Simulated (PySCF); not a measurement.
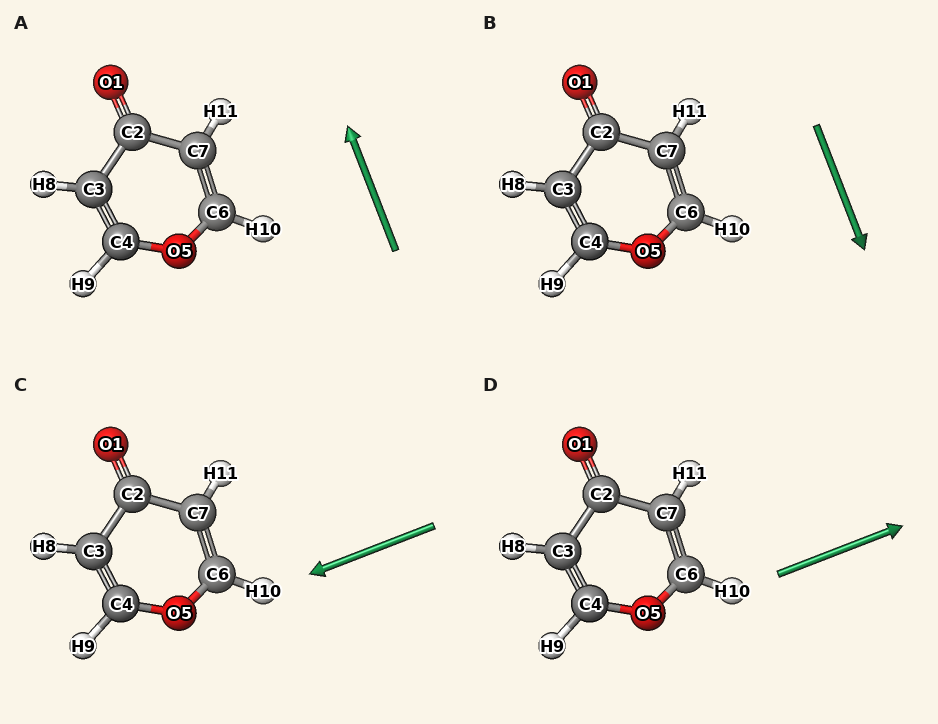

The same molecule four times, each with an arrow. Geometry: a distorted geometry made from a computed GFN2-xTB structure, not a minimum. Method: PBE0/def2-SVPD, gas phase (PySCF 2.14.0).

Which arrow points along the dipole moment, from the negative to the positive end?

B. The dipole moment is 4.09 D; it points from the side of O1 to the side of H10 (the outermost atoms at the two ends).

Cost: the TDDFT PBE0/def2-SVPD run behind this (11 atoms in its input) needed 20 s (wall time) on one thread (processor not recorded).
